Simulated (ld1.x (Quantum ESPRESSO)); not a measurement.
# Pseudopotential generation for Sm: RRKJ, PBE, part 2 of 2

Task: generate the file, and judge it by its errors in other configurations, its logarithmic derivatives, its ghosts and its cutoff.

ld1.x (Quantum ESPRESSO) 7.5; PBE, scalar-relativistic. The steps go on from the part before.

### 3 Testing the new file in other configurations

Sm.test.in

```
 &input
   title='Sm', zed=62., rel=1, dft='PBE', iswitch=2,
   config='[Xe] 4f6 5d0 6s2 6p0'
 /
 &test
   file_pseudo='Sm.UPF', nconf=8,
   configts(1)='4f6 5s2 5p6 5d0 6s2 6p0',
   configts(2)='4f6 5s2 5p6 5d0 6s1 6p0',
   configts(3)='4f6 5s2 5p6 5d0 6s0 6p0',
   configts(4)='4f5 5s2 5p6 5d0 6s0 6p0',
   configts(5)='4f5 5s2 5p6 5d1 6s1 6p0',
   configts(6)='4f6 5s2 5p6 5d0 6s0 6p1',
   configts(7)='4f6 5s1 5p6 5d0 6s2 6p0',
   configts(8)='4f6 5s2 5p6 5d1 6s0 6p0'
 /
```

Command:

```
$ ld1.x < Sm.test.in > Sm.test.out
```

Sm.test.out, the pseudopotential blocks, each with the warnings that came before it:

```text
     ---------------------- Testing the pseudopotential ----------------------

     Sm
     scalar relativistic calculation

     atomic number is 62.00   valence charge is 16.00
     dft =PBE   lsd =0 sic =0 latt =0  beta=0.20 tr2=1.0E-14
     mesh =1259 r(mesh) =  99.27220 xmin = -7.00 dx = 0.01250

     n l     nl             e AE (Ry)        e PS (Ry)    De AE-PS (Ry)
     4 3     4F   1( 6.00)       -0.18154       -0.18155        0.00000
     1 0     5S   1( 2.00)       -3.18018       -3.18018        0.00000
     2 1     5P   1( 6.00)       -1.70739       -1.70739       -0.00000
     3 2     5D   1( 0.00)       -0.12361       -0.12361        0.00000
     2 0     6S   1( 2.00)       -0.26329       -0.28298        0.01969  !
     3 1     6P   1( 0.00)       -0.08879       -0.09015        0.00136

     eps = 3.1E-15  iter = 19

     Etot =  -20854.432852 Ry,  -10427.216426 Ha, -283739.013644 eV
     Etotps =  -159.623553 Ry,     -79.811777 Ha,   -2171.789078 eV

     Ekin =     119.474448 Ry,      59.737224 Ha,    1625.532679 eV
     Encl =    -322.957604 Ry,    -161.478802 Ha,   -4394.062051 eV
     Ehrt =     144.510024 Ry,      72.255012 Ha,    1966.159041 eV
     Ecxc =     -21.257126 Ry,     -10.628563 Ha,    -289.217935 eV
     (Ecc =      -1.495455 Ry,      -0.747728 Ha,     -20.346707 eV)
     Epseu=     -79.393295 Ry,     -39.696648 Ha,   -1080.200811 eV

     ---------------------- End of pseudopotential test ----------------------

     ---------------------- Testing the pseudopotential ----------------------

     Sm
     scalar relativistic calculation

     atomic number is 62.00   valence charge is 16.00
     dft =PBE   lsd =0 sic =0 latt =0  beta=0.20 tr2=1.0E-14
     mesh =1259 r(mesh) =  99.27220 xmin = -7.00 dx = 0.01250

     n l     nl             e AE (Ry)        e PS (Ry)    De AE-PS (Ry)
     4 3     4F   1( 6.00)       -0.62951       -0.65823        0.02872  !
     1 0     5S   1( 2.00)       -3.63292       -3.65806        0.02514  !
     2 1     5P   1( 6.00)       -2.15899       -2.18299        0.02400  !
     3 2     5D   1( 0.00)       -0.52929       -0.55351        0.02422  !
     2 0     6S   1( 1.00)       -0.61881       -0.67491        0.05610  !
     3 1     6P   1( 0.00)       -0.39011       -0.42357        0.03346  !

     eps = 5.8E-15  iter = 16

     Etot =  -20853.995804 Ry,  -10426.997902 Ha, -283733.067302 eV
     Etotps =  -159.149346 Ry,     -79.574673 Ha,   -2165.337163 eV
     dEtot_ae =       0.437048 Ry
     dEtot_ps =       0.474207 Ry,   Delta E=      -0.037159 Ry

     Ekin =     119.786326 Ry,      59.893163 Ha,    1629.775994 eV
     Encl =    -315.371166 Ry,    -157.685583 Ha,   -4290.843299 eV
     Ehrt =     137.199360 Ry,      68.599680 Ha,    1866.692383 eV
     Ecxc =     -20.885788 Ry,     -10.442894 Ha,    -284.165622 eV
     (Ecc =      -1.495455 Ry,      -0.747728 Ha,     -20.346707 eV)
     Epseu=     -79.878078 Ry,     -39.939039 Ha,   -1086.796619 eV

     ---------------------- End of pseudopotential test ----------------------

     ---------------------- Testing the pseudopotential ----------------------

     Sm
     scalar relativistic calculation

     atomic number is 62.00   valence charge is 16.00
     dft =PBE   lsd =0 sic =0 latt =0  beta=0.20 tr2=1.0E-14
     mesh =1259 r(mesh) =  99.27220 xmin = -7.00 dx = 0.01250

     n l     nl             e AE (Ry)        e PS (Ry)    De AE-PS (Ry)
     4 3     4F   1( 6.00)       -1.15469       -1.21550        0.06081  !
     1 0     5S   1( 2.00)       -4.16337       -4.21450        0.05113  !
     2 1     5P   1( 6.00)       -2.68503       -2.73379        0.04876  !
     3 2     5D   1( 0.00)       -1.00111       -1.04999        0.04888  !
     2 0     6S   1( 0.00)       -1.01278       -1.11451        0.10173  !
     3 1     6P   1( 0.00)       -0.72086       -0.80935        0.08849  !

     eps = 3.9E-15  iter = 13

     Etot =  -20853.180749 Ry,  -10426.590375 Ha, -283721.977913 eV
     Etotps =  -158.257979 Ry,     -79.128989 Ha,   -2153.209491 eV
     dEtot_ae =       1.252103 Ry
     dEtot_ps =       1.365574 Ry,   Delta E=      -0.113471 Ry

     Ekin =     120.128375 Ry,      60.064188 Ha,    1634.429812 eV
     Encl =    -306.518658 Ry,    -153.259329 Ha,   -4170.398791 eV
     Ehrt =     129.164620 Ry,      64.582310 Ha,    1757.374183 eV
     Ecxc =     -20.471590 Ry,     -10.235795 Ha,    -278.530165 eV
     (Ecc =      -1.495455 Ry,      -0.747728 Ha,     -20.346707 eV)
     Epseu=     -80.560727 Ry,     -40.280364 Ha,   -1096.084530 eV

     ---------------------- End of pseudopotential test ----------------------

     Warning: n=4, l=3 expected 0 nodes, found 1
     ---------------------- Testing the pseudopotential ----------------------

     Sm
     scalar relativistic calculation

     atomic number is 62.00   valence charge is 16.00
     dft =PBE   lsd =0 sic =0 latt =0  beta=0.20 tr2=1.0E-14
     mesh =1259 r(mesh) =  99.27220 xmin = -7.00 dx = 0.01250

     n l     nl             e AE (Ry)        e PS (Ry)    De AE-PS (Ry)
     4 3     4F   1( 5.00)       -2.38289       -2.38524        0.00235
     1 0     5S   1( 2.00)       -5.22437       -5.28648        0.06212  !
     2 1     5P   1( 6.00)       -3.67476       -3.73558        0.06082  !
     3 2     5D   1( 0.00)       -1.79694       -1.83004        0.03310  !
     2 0     6S   1( 0.00)       -1.61280       -1.75866        0.14586  !
     3 1     6P   1( 0.00)       -1.23667       -1.34210        0.10544  !

     eps = 8.2E-16  iter = 12

     Etot =  -20851.428368 Ry,  -10425.714184 Ha, -283698.135557 eV
     Etotps =  -156.471447 Ry,     -78.235723 Ha,   -2128.902488 eV
     dEtot_ae =       3.004484 Ry
     dEtot_ps =       3.152106 Ry,   Delta E=      -0.147622 Ry

     Ekin =     108.585273 Ry,      54.292637 Ha,    1477.377906 eV
     Encl =    -288.637858 Ry,    -144.318929 Ha,   -3927.118116 eV
     Ehrt =     114.245608 Ry,      57.122804 Ha,    1554.390683 eV
     Ecxc =     -19.210394 Ry,      -9.605197 Ha,    -261.370731 eV
     (Ecc =      -1.495455 Ry,      -0.747728 Ha,     -20.346707 eV)
     Epseu=     -71.454076 Ry,     -35.727038 Ha,    -972.182230 eV

     ---------------------- End of pseudopotential test ----------------------

     ---------------------- Testing the pseudopotential ----------------------

     Sm
     scalar relativistic calculation

     atomic number is 62.00   valence charge is 16.00
     dft =PBE   lsd =0 sic =0 latt =0  beta=0.20 tr2=1.0E-14
     mesh =1259 r(mesh) =  99.27220 xmin = -7.00 dx = 0.01250

     n l     nl             e AE (Ry)        e PS (Ry)    De AE-PS (Ry)
     4 3     4F   1( 5.00)       -1.04101       -1.01875       -0.02226  !
     1 0     5S   1( 2.00)       -3.88984       -3.93041        0.04057  !
     2 1     5P   1( 6.00)       -2.36624       -2.40374        0.03750  !
     3 2     5D   1( 1.00)       -0.62537       -0.63975        0.01438  !
     2 0     6S   1( 1.00)       -0.66285       -0.72760        0.06475  !
     3 1     6P   1( 0.00)       -0.41510       -0.44605        0.03094  !

     eps = 3.6E-15  iter = 25

     Etot =  -20853.741612 Ry,  -10426.870806 Ha, -283729.608843 eV
     Etotps =  -158.910750 Ry,     -79.455375 Ha,   -2162.090901 eV
     dEtot_ae =       0.691240 Ry
     dEtot_ps =       0.712803 Ry,   Delta E=      -0.021563 Ry

     Ekin =     109.391858 Ry,      54.695929 Ha,    1488.352045 eV
     Encl =    -310.726560 Ry,    -155.363280 Ha,   -4227.650218 eV
     Ehrt =     133.097479 Ry,      66.548739 Ha,    1810.883453 eV
     Ecxc =     -20.322498 Ry,     -10.161249 Ha,    -276.501677 eV
     (Ecc =      -1.495455 Ry,      -0.747728 Ha,     -20.346707 eV)
     Epseu=     -70.351028 Ry,     -35.175514 Ha,    -957.174503 eV

     ---------------------- End of pseudopotential test ----------------------

     ---------------------- Testing the pseudopotential ----------------------

     Sm
     scalar relativistic calculation

     atomic number is 62.00   valence charge is 16.00
     dft =PBE   lsd =0 sic =0 latt =0  beta=0.20 tr2=1.0E-14
     mesh =1259 r(mesh) =  99.27220 xmin = -7.00 dx = 0.01250

     n l     nl             e AE (Ry)        e PS (Ry)    De AE-PS (Ry)
     4 3     4F   1( 6.00)       -0.71809       -0.75939        0.04130  !
     1 0     5S   1( 2.00)       -3.72455       -3.75898        0.03443  !
     2 1     5P   1( 6.00)       -2.24856       -2.28058        0.03202  !
     3 2     5D   1( 0.00)       -0.59801       -0.62553        0.02752  !
     2 0     6S   1( 0.00)       -0.66973       -0.72770        0.05797  !
     3 1     6P   1( 1.00)       -0.43850       -0.46532        0.02682  !

     eps = 8.0E-15  iter = 16

     Etot =  -20853.765699 Ry,  -10426.882849 Ha, -283729.936558 eV
     Etotps =  -158.892466 Ry,     -79.446233 Ha,   -2161.842137 eV
     dEtot_ae =       0.667154 Ry
     dEtot_ps =       0.731087 Ry,   Delta E=      -0.063933 Ry

     Ekin =     120.230803 Ry,      60.115401 Ha,    1635.823407 eV
     Encl =    -313.813016 Ry,    -156.906508 Ha,   -4269.643597 eV
     Ehrt =     135.734440 Ry,      67.867220 Ha,    1846.761134 eV
     Ecxc =     -20.805240 Ry,     -10.402620 Ha,    -283.069704 eV
     (Ecc =      -1.495455 Ry,      -0.747728 Ha,     -20.346707 eV)
     Epseu=     -80.239453 Ry,     -40.119727 Ha,   -1091.713377 eV

     ---------------------- End of pseudopotential test ----------------------

     ---------------------- Testing the pseudopotential ----------------------

     Sm
     scalar relativistic calculation

     atomic number is 62.00   valence charge is 16.00
     dft =PBE   lsd =0 sic =0 latt =0  beta=0.20 tr2=1.0E-14
     mesh =1259 r(mesh) =  99.27220 xmin = -7.00 dx = 0.01250

     n l     nl             e AE (Ry)        e PS (Ry)    De AE-PS (Ry)
     4 3     4F   1( 6.00)       -1.03766       -1.03950        0.00185
     1 0     5S   1( 1.00)       -4.00943       -3.99759       -0.01184  !
     2 1     5P   1( 6.00)       -2.49384       -2.48607       -0.00777  !
     3 2     5D   1( 0.00)       -0.73367       -0.72353       -0.01014  !
     2 0     6S   1( 2.00)       -0.73093       -0.77501        0.04408  !
     3 1     6P   1( 0.00)       -0.46223       -0.47540        0.01317  !

     eps = 8.4E-15  iter = 27

     Etot =  -20850.852002 Ry,  -10425.426001 Ha, -283690.293696 eV
     Etotps =  -156.045721 Ry,     -78.022861 Ha,   -2123.110195 eV
     dEtot_ae =       3.580850 Ry
     dEtot_ps =       3.577832 Ry,   Delta E=       0.003018 Ry

     Ekin =     123.516822 Ry,      61.758411 Ha,    1680.531980 eV
     Encl =    -308.472644 Ry,    -154.236322 Ha,   -4196.984126 eV
     Ehrt =     132.246776 Ry,      66.123388 Ha,    1799.309054 eV
     Ecxc =     -20.389203 Ry,     -10.194601 Ha,    -277.409235 eV
     (Ecc =      -1.495455 Ry,      -0.747728 Ha,     -20.346707 eV)
     Epseu=     -82.947473 Ry,     -41.473737 Ha,   -1128.557869 eV

     ---------------------- End of pseudopotential test ----------------------

     ---------------------- Testing the pseudopotential ----------------------

     Sm
     scalar relativistic calculation

     atomic number is 62.00   valence charge is 16.00
     dft =PBE   lsd =0 sic =0 latt =0  beta=0.20 tr2=1.0E-14
     mesh =1259 r(mesh) =  99.27220 xmin = -7.00 dx = 0.01250

     n l     nl             e AE (Ry)        e PS (Ry)    De AE-PS (Ry)
     4 3     4F   1( 6.00)       -0.50218       -0.56073        0.05855  !
     1 0     5S   1( 2.00)       -3.49816       -3.55210        0.05394  !
     2 1     5P   1( 6.00)       -2.03249       -2.08171        0.04922  !
     3 2     5D   1( 1.00)       -0.44386       -0.48641        0.04256  !
     2 0     6S   1( 0.00)       -0.56043       -0.63005        0.06962  !
     3 1     6P   1( 0.00)       -0.34764       -0.39601        0.04836  !

     eps = 8.5E-15  iter = 28

     Etot =  -20853.892443 Ry,  -10426.946222 Ha, -283731.661004 eV
     Etotps =  -159.016373 Ry,     -79.508187 Ha,   -2163.527975 eV
     dEtot_ae =       0.540409 Ry
     dEtot_ps =       0.607180 Ry,   Delta E=      -0.066771 Ry

     Ekin =     120.226009 Ry,      60.113004 Ha,    1635.758182 eV
     Encl =    -317.356200 Ry,    -158.678100 Ha,   -4317.851066 eV
     Ehrt =     138.720983 Ry,      69.360492 Ha,    1887.395126 eV
     Ecxc =     -20.994122 Ry,     -10.497061 Ha,    -285.639575 eV
     (Ecc =      -1.495455 Ry,      -0.747728 Ha,     -20.346707 eV)
     Epseu=     -79.613044 Ry,     -39.806522 Ha,   -1083.190642 eV

     ---------------------- End of pseudopotential test ----------------------
```

Energies count from the reference configuration 4f6 5s2 5p6 5d0 6s2 6p0; the error is all-electron less pseudo. A star marks tests that logged a warning.

| valence configuration | charge | ΔE all-electron (eV) | error AE − PS (meV) |
| --- | --- | --- | --- |
| 4f6 5s2 5p6 5d0 6s1 6p0 | +1 | 5.946 | -506 |
| 4f6 5s2 5p6 5d0 6s0 6p0 | +2 | 17.036 | -1544 |
| 4f5 5s2 5p6 5d0 6s0 6p0 * | +3 | 40.878 | -2008 |
| 4f5 5s2 5p6 5d1 6s1 6p0 | +1 | 9.405 | -293 |
| 4f6 5s2 5p6 5d0 6s0 6p1 | +1 | 9.077 | -870 |
| 4f6 5s1 5p6 5d0 6s2 6p0 | +1 | 48.720 | +41 |
| 4f6 5s2 5p6 5d1 6s0 6p0 | +1 | 7.353 | -908 |

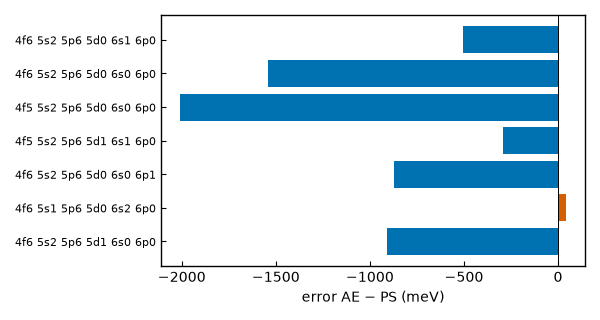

Error of the potential in each test configuration.

### 4 Logarithmic derivatives

Taken from the files of the generation run. The phase is arctan(r·u′/u) with u = r·R, unwrapped, with energies in Ry. A pole is an energy at which the radial function vanishes at the test radius. The pseudo phase is shifted by a multiple of π to meet the all-electron one at the reference energy. Levels narrower than the energy grid can be missing from the poles. The last column is the largest difference on the grid between −1 and +1 Ry.

| channel | radius (bohr) | reference (Ry) | poles AE | poles PS | window around the reference with phases within 0.05 rad (Ry) | largest difference near zero (rad) |
| --- | --- | --- | --- | --- | --- | --- |
| s | 3.78 | -3.18 | -3.17, 0.86 | -3.17, 0.67, 4.20 | below -0.6 | 0.218 |
| p | 3.78 | -1.71 | -1.68, 1.68 | -1.68, 1.62 | below 0.1 | 0.060 |
| d | 3.78 | -0.12 | 0.21, 3.23 | 0.21, 3.49 | below 1.1 | 0.026 |
| f | 3.78 | -0.18 | -0.17, 2.12 | -0.17, 2.16 | below 3.0 | 0.025 |

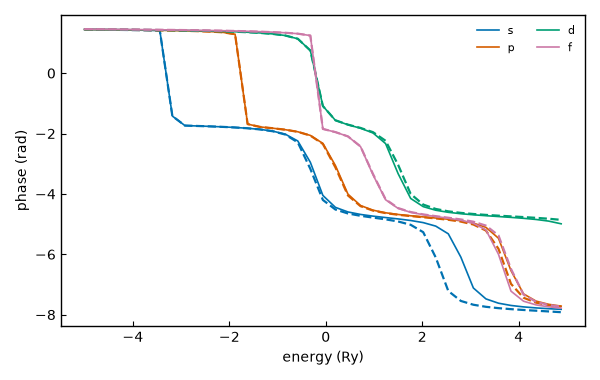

All-electron (solid) and pseudo (dashed) phases against energy.

### 5 Cutoff and ghost test in a Bessel basis

A separate test, outside the generator: the pseudo-atom's Hamiltonian at the reference potential is diagonalised in spherical Bessel functions j_l(qr) that vanish at 20 bohr, with q² up to the cutoff.

All-electron valence levels (Ry): 5p -1.7074, 6p -0.0888, 5d -0.1236, 4f -0.1815, 5s -3.1802, 6s -0.2633. The lowest levels of each channel (Ry) by cutoff; the last column sums, over occupied levels, occupation times the distance from the level at 400 Ry. A positive value at high cutoff is not a bound level.

| cutoff (Ry) | p #1 | p #2 | d #1 | f #1 | s #1 | s #2 | Σ f·Δε (mRy) |
| --- | --- | --- | --- | --- | --- | --- | --- |
| 8 | -1.6496 | -0.0851 | -0.1126 | 0.0911 | -2.9946 | -0.2682 | 2383.4 |
| 21 | -1.7074 | -0.0898 | -0.1236 | 0.0911 | -3.1693 | -0.2817 | 1660.5 |
| 40 | -1.7074 | -0.0901 | -0.1236 | 0.0911 | -3.1780 | -0.2826 | 1640.8 |
| 70 | -1.7074 | -0.0901 | -0.1236 | -0.1507 | -3.1800 | -0.2830 | 185.5 |
| 100 | -1.7074 | -0.0901 | -0.1236 | -0.1803 | -3.1802 | -0.2830 | 7.8 |
| 110 | -1.7074 | -0.0901 | -0.1236 | -0.1811 | -3.1802 | -0.2830 | 3.0 |
| 160 | -1.7074 | -0.0901 | -0.1236 | -0.1815 | -3.1802 | -0.2830 | 0.4 |
| 200 | -1.7074 | -0.0901 | -0.1236 | -0.1815 | -3.1802 | -0.2830 | 0.2 |
| 400 | -1.7074 | -0.0901 | -0.1236 | -0.1816 | -3.1802 | -0.2830 | 0.0 |

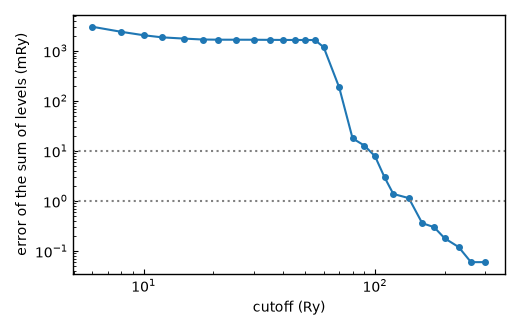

Occupation-weighted error of the valence levels against the cutoff; the dotted lines mark 10 and 1 mRy.

The sum stays within 10 mRy from 100 Ry and within 1 mRy from 160 Ry. The sum leaves out empty levels, which can need more. Ghost test: no level below the all-electron spectrum of its channel (p, d, f, s tested).

### 6 Outcome

What follows sums up all 2 parts.

| quantity | value |
| --- | --- |
| cutoffs for 10 and 1 mRy, occupied levels | 100 Ry and 160 Ry |
| bound ghosts | none found |
| largest miss of a reference level | 268 meV (6s) |
| largest test error (AE − PS) | -2008 meV, for 4f5 5s2 5p6 5d0 6s0 6p0 (this test logged a warning) |
| largest phase difference near zero energy, channels read | 0.218 rad |

What this shows: Already in the reference configuration the 6s level is off by 268 meV; it has no partial wave or projector of its own. The worst unpolarised test, 4f5 5s2 5p6 5d0 6s0 6p0, is off by 2008 meV on 40.9 eV; by total energies transferability rates as poor. It counts as hard, with 100 Ry needed at the looser tolerance. The slowest occupied level is 4f: taken alone it needs 110 Ry to come within 1 mRy, against 45 Ry for 5s. The Bessel-basis test finds no level below the valence levels. Of the channels read, s scatters worst near zero energy, by up to 0.22 rad. These are tests on the free atom; a crystal test is still owed.

Cost: the calculation behind this took 1.8 s (wall time) on one thread of Arm Neoverse V2. The machine was shared with other jobs, which can slow a run.
